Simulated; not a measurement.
A series of calculations on H$_{5}$CF

Part 1: Relaxation

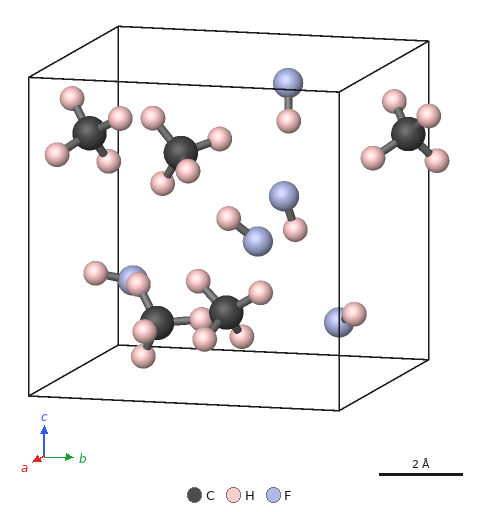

Starting structure of an amorphous cell of composition H5CF. Style: ball-and-stick. Shown: the cell of the calculation (origin shifted), slightly off an axis.

The cell holds 5 CH4 + 5 HF. The run prepares the start of a later molecular dynamics calculation, from a guessed geometry.

These are results of DFT PBE-D3(BJ), scalar-relativistic, plane waves, PAW, not measurements.

The input:
```yaml
accuracy: low
crystal:
  lattice:
    - [7.856828, 0.0, 0.0]
    - [0.0, 7.856828, 0.0]
    - [0.0, 0.0, 7.856828]
  atoms:
    - { symbol: C, position: [0.37477, 0.0356342, 0.5783348] }
    - { symbol: H, position: [0.5133752, 0.0362287, 0.5735184] }
    - { symbol: H, position: [0.3326643, -0.0367228, 0.6889084] }
    - { symbol: H, position: [0.3247547, -0.0229192, 0.4629878] }
    - { symbol: H, position: [0.3282859, 0.16595, 0.5879245] }
    - { symbol: C, position: [0.0638074, 0.7553804, 0.154523] }
    - { symbol: H, position: [0.1417527, 0.843753, 0.2276652] }
    - { symbol: H, position: [-0.0205471, 0.6862917, 0.240232] }
    - { symbol: H, position: [0.1458629, 0.665496, 0.0880201] }
    - { symbol: H, position: [-0.0118388, 0.8259809, 0.062175] }
    - { symbol: C, position: [0.6028221, 0.8841337, 0.2030366] }
    - { symbol: H, position: [0.6545039, 0.9980798, 0.2628715] }
    - { symbol: H, position: [0.5358115, 0.8084117, 0.2979613] }
    - { symbol: H, position: [0.7063188, 0.8093507, 0.148899] }
    - { symbol: H, position: [0.5146541, 0.9206926, 0.1024145] }
    - { symbol: C, position: [0.9254844, 0.4180208, 0.7167979] }
    - { symbol: H, position: [0.9484326, 0.5350353, 0.7876211] }
    - { symbol: H, position: [0.8895234, 0.3170254, 0.8047847] }
    - { symbol: H, position: [1.0409452, 0.3814996, 0.6491964] }
    - { symbol: H, position: [0.8230364, 0.4385229, 0.6255892] }
    - { symbol: C, position: [0.8815665, 0.2586682, 0.203159] }
    - { symbol: H, position: [1.0025257, 0.3168421, 0.1682361] }
    - { symbol: H, position: [0.9004475, 0.1742929, 0.3115991] }
    - { symbol: H, position: [0.8326382, 0.1857458, 0.0958124] }
    - { symbol: H, position: [0.7906545, 0.357792, 0.2369884] }
    - { symbol: F, position: [0.0744053, 0.8712776, 0.6561781] }
    - { symbol: H, position: [0.1205409, 0.7645898, 0.6810335] }
    - { symbol: F, position: [0.4979374, 0.4935825, 0.3719711] }
    - { symbol: H, position: [0.5314626, 0.5052951, 0.2585364] }
    - { symbol: F, position: [0.7575852, 0.7327616, 0.6736131] }
    - { symbol: H, position: [0.840916, 0.8061235, 0.7160698] }
    - { symbol: F, position: [0.4122368, 0.3713311, 0.8554921] }
    - { symbol: H, position: [0.4551825, 0.2897013, 0.9304641] }
    - { symbol: F, position: [0.7343546, 0.5486122, 0.0572068] }
    - { symbol: H, position: [0.6964097, 0.5740963, -0.052517] }
basis:
  ecutwfc: 420.0
kpoints:
  mp_grid: { grid: [1, 1, 1] }
hamiltonian:
  xc: pbe
  dispersion: d3bj
scf:
  occupations: { method: fermi_dirac, width: 0.02 }
  lower_state_search: "off"
relax:
  f_tol: 0.3
  max_steps: 15
  adjacent_minimum: "off"
```

Command:
```bash
dft run input.yaml --threads 1 --pin off --max-ram 3072MiB --backend cpu --events-out ev --progress --plain --runs-dir out
```

Where does the relaxation end?

The atom that moves furthest is H33 (1.91 Å roughly along [−1 3 −1]). By element the largest moves are H 1.91 Å, F 1.49 Å, C 0.57 Å. The lattice vectors keep their values. Among the contacts that change: F34–H35 0.934 → 0.988 Å, F30–H31 0.934 → 0.975 Å, F26–H27 0.934 → 0.956 Å, F32–H33 0.934 → 0.955 Å. Bond angles that change, for instance: H18–C16–H19 109.5° → 107.4°. The energy falls by 44.0 meV per atom in 14 geometry steps. Largest force component left free by the constraints: 0.64 eV/Å at the start, 0.28 eV/Å at the end.

Final geometry:

```
CELL_PARAMETERS angstrom
7.85683 0.00000 0.00000
0.00000 7.85683 0.00000
0.00000 0.00000 7.85683
ATOMIC_POSITIONS crystal
C 0.36432 0.05348 0.62062
H 0.50033 0.02703 0.60413
H 0.31725 0.98731 0.73405
H 0.29485 0.00823 0.50848
H 0.34488 0.19090 0.63455
C 0.08804 0.73411 0.15739
H 0.16411 0.79769 0.25545
H 0.97733 0.67315 0.21666
H 0.16623 0.63777 0.09407
H 0.04575 0.82869 0.06388
C 0.57274 0.93336 0.18228
H 0.57374 0.05543 0.24943
H 0.52465 0.83389 0.26728
H 0.70273 0.90225 0.14272
H 0.49084 0.94291 0.06981
C 0.94094 0.37036 0.69310
H 0.95981 0.42319 0.82116
H 0.92936 0.23171 0.70505
H 0.05146 0.39628 0.61145
H 0.82553 0.42186 0.63428
C 0.94090 0.23118 0.23373
H 0.05590 0.30930 0.22192
H 0.96645 0.12335 0.31830
H 0.90390 0.18307 0.10819
H 0.83688 0.30774 0.28620
F 0.03733 0.74731 0.69912
H 0.09469 0.64249 0.72233
F 0.56742 0.49272 0.29935
H 0.58231 0.51371 0.18198
F 0.73669 0.76674 0.80099
H 0.85352 0.75292 0.76138
F 0.29570 0.51513 0.81162
H 0.40612 0.51722 0.86226
F 0.59380 0.53583 0.95577
H 0.65681 0.62825 0.89832
```

The end point in the same view:

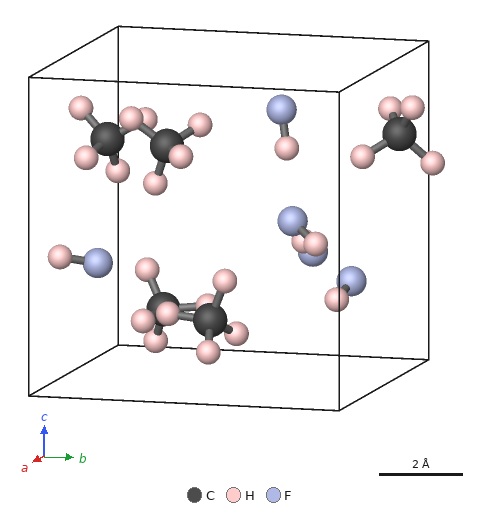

Limits of the set-up: the program's low-accuracy preset was used; the periodic images lie only 7.9 Å apart, so the values are limited by the cell's size.

Part 2: Dynamics

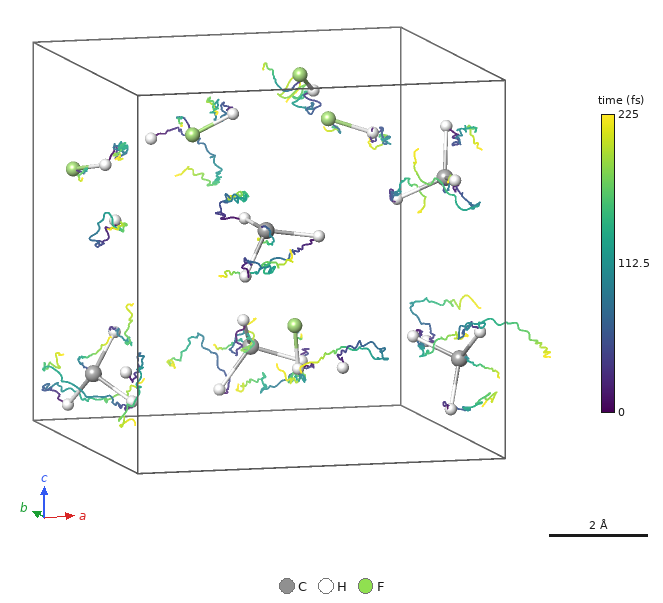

First-principles dynamics of a periodic cell with 5 CH4 + 5 HF at 0.617 g/cm³, 225 fs long. Lines trace each atom's path, coloured by time; spheres stand at the starting positions. Seen slightly off an axis in the simulation cell.

All numbers below come from an electronic-structure code, DFT PBE-D3(BJ), scalar-relativistic, plane waves, PAW. Settings: plane-wave cutoff 420 eV; k-point mesh 1 × 1 × 1; Fermi-Dirac smearing 0.02 eV; low-accuracy preset; Langevin thermostat (NVT); set temperature 300 K; time step 0.75 fs; friction 0.02 per fs.

The input:
```yaml
accuracy: low
crystal:
  lattice:
    - [7.856828, 0.0, 0.0]
    - [0.0, 7.856828, 0.0]
    - [0.0, 0.0, 7.856828]
  atoms:
    - { symbol: C, position: [0.36432192, 0.0534766, 0.62061891] }
    - { symbol: H, position: [0.50033342, 0.02703124, 0.60412561] }
    - { symbol: H, position: [0.31725489, -0.01269166, 0.73404901] }
    - { symbol: H, position: [0.29485163, 0.00823292, 0.50848041] }
    - { symbol: H, position: [0.34487692, 0.19090404, 0.63455296] }
    - { symbol: C, position: [0.08803894, 0.73410532, 0.15739145] }
    - { symbol: H, position: [0.16410712, 0.79768703, 0.2554486] }
    - { symbol: H, position: [-0.02267495, 0.67315145, 0.21666485] }
    - { symbol: H, position: [0.16622575, 0.63776839, 0.09406647] }
    - { symbol: H, position: [0.04575468, 0.82868586, 0.06388402] }
    - { symbol: C, position: [0.57274082, 0.93335662, 0.18228034] }
    - { symbol: H, position: [0.57373848, 1.05543038, 0.24942971] }
    - { symbol: H, position: [0.52465052, 0.83389048, 0.26728126] }
    - { symbol: H, position: [0.70273047, 0.90225015, 0.14272229] }
    - { symbol: H, position: [0.49084018, 0.9429121, 0.06980602] }
    - { symbol: C, position: [0.94093508, 0.37035842, 0.69310146] }
    - { symbol: H, position: [0.95980541, 0.42318676, 0.82116258] }
    - { symbol: H, position: [0.92935722, 0.231713, 0.70505405] }
    - { symbol: H, position: [1.05146063, 0.39628268, 0.61145064] }
    - { symbol: H, position: [0.82552556, 0.42186111, 0.63428165] }
    - { symbol: C, position: [0.94090024, 0.23117679, 0.23372616] }
    - { symbol: H, position: [1.05590446, 0.30930441, 0.2219199] }
    - { symbol: H, position: [0.96644802, 0.1233476, 0.3182985] }
    - { symbol: H, position: [0.90390115, 0.18307495, 0.10818627] }
    - { symbol: H, position: [0.83687824, 0.3077447, 0.28619634] }
    - { symbol: F, position: [0.03733426, 0.74731201, 0.69911579] }
    - { symbol: H, position: [0.09469029, 0.64249047, 0.72233019] }
    - { symbol: F, position: [0.56742012, 0.49272288, 0.29935423] }
    - { symbol: H, position: [0.58230763, 0.51370855, 0.18198137] }
    - { symbol: F, position: [0.7366858, 0.76674488, 0.80099377] }
    - { symbol: H, position: [0.85351682, 0.75292181, 0.76137588] }
    - { symbol: F, position: [0.2956962, 0.51512688, 0.81162051] }
    - { symbol: H, position: [0.40611686, 0.51721536, 0.86225972] }
    - { symbol: F, position: [0.59380214, 0.53582571, -0.04422811] }
    - { symbol: H, position: [0.6568061, 0.62824749, -0.1016784] }
basis:
  ecutwfc: 420.0
kpoints:
  mp_grid: { grid: [1, 1, 1] }
hamiltonian:
  xc: pbe
  dispersion: d3bj
scf:
  occupations: { method: fermi_dirac, width: 0.02 }
  lower_state_search: "off"
md:
  timestep: 0.75
  n_steps: 300
  ensemble: nvt_langevin
  temperature: 300.0
  initial_velocities: maxwell_boltzmann
  seed: 257324
  friction: 0.02
```

Launched with:
```bash
dft run input.yaml --threads 1 --pin off --max-ram 3072MiB --backend cpu --events-out ev --progress --plain --runs-dir out
```

Q: How do the atoms move?

A: Root-mean-square distances from the starting positions over the second half, with the common drift of all atoms taken out: H 1.11 Å, C 0.57 Å, F 0.56 Å. The heavy atoms stay within a fraction of a molecule's size of their starting places, while the hydrogen atoms travel further, as molecules turn; so short a run doesn't tell a liquid from a solid.

Limits of the set-up: the program's low-accuracy preset was used; the periodic images lie only 7.9 Å apart, so the values are limited by the cell's size.

Part 3: Dynamics

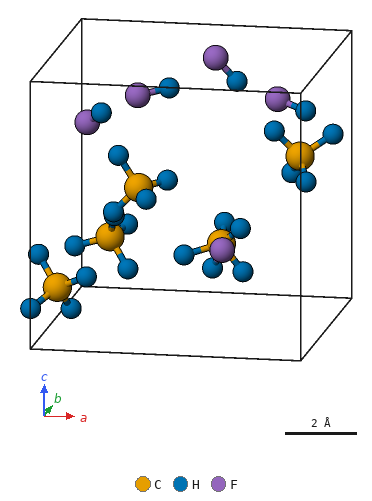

Starting frame of a dynamics run of a periodic cell with 5 CH4 + 5 HF at 0.617 g/cm³. It starts from the last geometry of an earlier run, with fresh velocities. Style: ball-and-stick. Shown: the simulation cell, slightly off an axis.

Level of theory: DFT PBE-D3(BJ), scalar-relativistic, plane waves, PAW.

Input file:
```yaml
accuracy: low
crystal:
  lattice:
    - [7.856828, 0.0, 0.0]
    - [0.0, 7.856828, 0.0]
    - [0.0, 0.0, 7.856828]
  atoms:
    - { symbol: C, position: [0.37950865, 0.08607159, 0.59516036] }
    - { symbol: H, position: [0.28369478, 0.0994927, 0.49732403] }
    - { symbol: H, position: [0.46680841, 0.18576554, 0.6035696] }
    - { symbol: H, position: [0.43098296, -0.03824997, 0.58313579] }
    - { symbol: H, position: [0.30612755, 0.07829989, 0.71429363] }
    - { symbol: C, position: [0.15698277, 0.70188871, 0.25750238] }
    - { symbol: H, position: [0.18941761, 0.61260957, 0.35854901] }
    - { symbol: H, position: [0.19718318, 0.83244737, 0.27580557] }
    - { symbol: H, position: [0.02611733, 0.70372487, 0.21736] }
    - { symbol: H, position: [0.23175379, 0.65523249, 0.15167533] }
    - { symbol: C, position: [0.51591805, 0.98179661, 0.18182195] }
    - { symbol: H, position: [0.50366137, 1.10804675, 0.23170431] }
    - { symbol: H, position: [0.60037038, 0.90719067, 0.25981073] }
    - { symbol: H, position: [0.59021142, 1.01193718, 0.07321133] }
    - { symbol: H, position: [0.38670936, 0.9333536, 0.14534512] }
    - { symbol: C, position: [0.94478872, 0.25597305, 0.69808613] }
    - { symbol: H, position: [1.05495026, 0.31761784, 0.77051224] }
    - { symbol: H, position: [0.85512098, 0.22510578, 0.7951693] }
    - { symbol: H, position: [0.98702535, 0.14816444, 0.62879946] }
    - { symbol: H, position: [0.89643465, 0.34941539, 0.61235122] }
    - { symbol: C, position: [1.06191566, 0.17392857, 0.18784957] }
    - { symbol: H, position: [1.09557924, 0.26623661, 0.088534] }
    - { symbol: H, position: [1.18132285, 0.11061132, 0.24704087] }
    - { symbol: H, position: [0.98373297, 0.06613282, 0.13044929] }
    - { symbol: H, position: [0.98169908, 0.23057341, 0.29453103] }
    - { symbol: F, position: [0.07486226, 0.69121245, 0.68404052] }
    - { symbol: H, position: [0.14137219, 0.61306653, 0.74093827] }
    - { symbol: F, position: [0.61236438, 0.48948389, 0.27763651] }
    - { symbol: H, position: [0.5639, 0.55612181, 0.19278274] }
    - { symbol: F, position: [0.76018958, 0.79188025, 0.77753123] }
    - { symbol: H, position: [0.8716094, 0.75191888, 0.74795993] }
    - { symbol: F, position: [0.29556582, 0.51163435, 0.83702226] }
    - { symbol: H, position: [0.40119211, 0.56792872, 0.85592444] }
    - { symbol: F, position: [0.55673508, 0.65608822, -0.04508925] }
    - { symbol: H, position: [0.6285557, 0.69345237, -0.13880975] }
basis:
  ecutwfc: 420.0
kpoints:
  mp_grid: { grid: [1, 1, 1] }
hamiltonian:
  xc: pbe
  dispersion: d3bj
scf:
  occupations: { method: fermi_dirac, width: 0.02 }
  lower_state_search: "off"
  convergence: { dr2_threshold: 0.001 }
  max_iter: 83
md:
  timestep: 0.5
  n_steps: 200
  ensemble: npt_langevin
  temperature: 300.0
  initial_velocities: maxwell_boltzmann
  seed: 121227
  friction: 0.005
  pressure: 1.0
  fix_cell: [angles]
```

Run as
```bash
dft run input.yaml --threads 1 --pin off --max-ram 3072MiB --backend cpu --events-out ev --progress --plain --runs-dir out
```

Predict how the run goes.

Over the second half the temperature averages 283 K (spread ±18 K). The potential energy in the second half lies on average 0.6 meV per atom above the first frame. The mean pressure there is 1.2 GPa. The volume ends −24.3 % from the start. In the second half of the run the atoms are, in the root-mean-square, this far from where they began (common drift taken out): H 0.79 Å, C 0.43 Å, F 0.36 Å. The heavy atoms stay within a fraction of a molecule's size of their starting places, while the hydrogen atoms travel further, as molecules turn; so short a run doesn't tell a liquid from a solid. The conserved quantity stays between −0.25 and 0.022 meV per atom of its start. A straight-line fit has a slope that amounts to −0.18 meV per atom over 100 fs (0.5 % of the mean kinetic energy), and the ripple about it is 0.8 % of the kinetic energy's fluctuation. With a drift under 2 % and a ripple under 7 %, the integration is accurate. The self-consistency threshold is loose, so the forces are noisy.

Along the run (each row but the first and the last is the mean over the interval that it begins):

```
time (fs)  potential energy (meV/atom)  T (K)  p (GPa)
      0.0                          0.0    291      1.2
     10.0                         -4.5    297      0.1
     20.0                         -6.3    295      0.1
     30.0                         -2.8    274      0.3
     40.0                         -2.8    295      0.5
     50.0                          0.4    269      1.0
     60.0                         -1.3    291      1.0
     70.0                         -0.9    292      1.1
     80.0                         -0.9    293      1.0
     90.0                          5.2    269      2.0
    100.0                          4.7    286      1.1
```

The paths of the atoms:

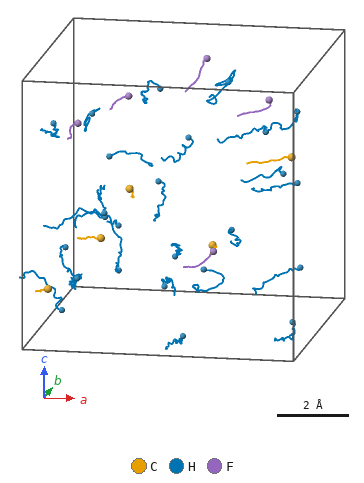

Limits of the set-up: the program's low-accuracy preset was used; the periodic images lie only 7.9 Å apart, so the values are limited by the cell's size.

Wall time of the runs with 35 atoms in the input: PBE-D3(BJ) relaxation, 39 s; PBE-D3(BJ) dynamics run (2 runs), 5.4 to 9.7 min each. They ran on one thread of Arm Neoverse V2. Each time covers all that its run computed. The hosts were shared, so the times are rough. The program was a development build.
